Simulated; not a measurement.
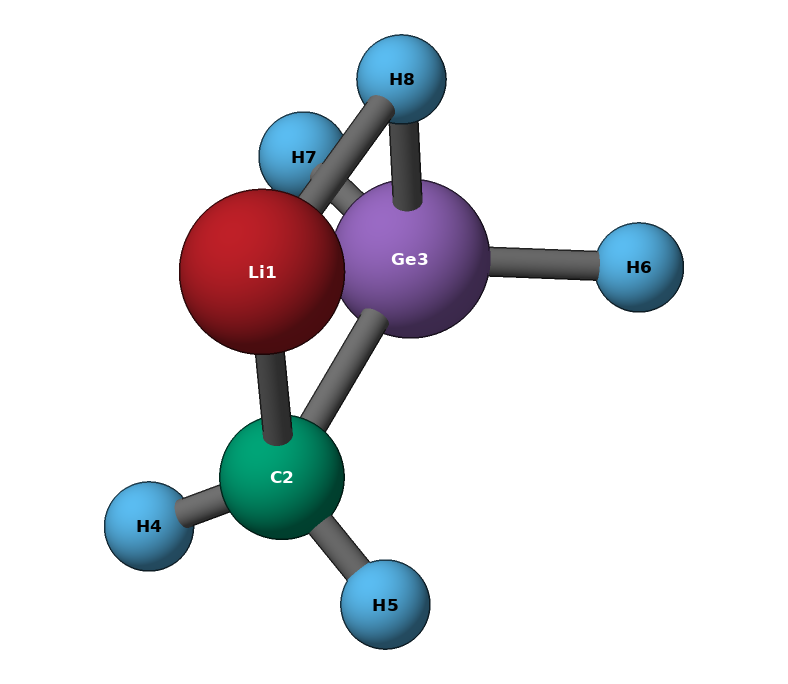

The questions are on Mulliken charges. The geometry was computed by an optimisation with PBE0-D4/def2-TZVP. No frequency run is at hand to confirm it as a minimum. Properties computed with RKS PBE0-D4/def2-TZVP.

Question: Which atom carries the highest charge (most positive or least negative)?

Answer: Li1 (0.76 e).

Question: And the lowest?

Answer: C2 (−0.89 e).

List the Mulliken charges.

```csv
atom,value (e)
Li1,0.76
C2,−0.89
Ge3,0.02
H4,0.14
H5,0.14
H6,−0.02
H7,−0.02
H8,−0.15
```

Mulliken values depend strongly on the basis set and can even reverse the polarity of a bond.

A run of the PBE0-D4/def2-TZVP calculation behind this (8 atoms in its input) took 12 s (wall time) on 2 threads of Intel Xeon Platinum 8488C. The host was shared, so the time is rough. The program was a development build.
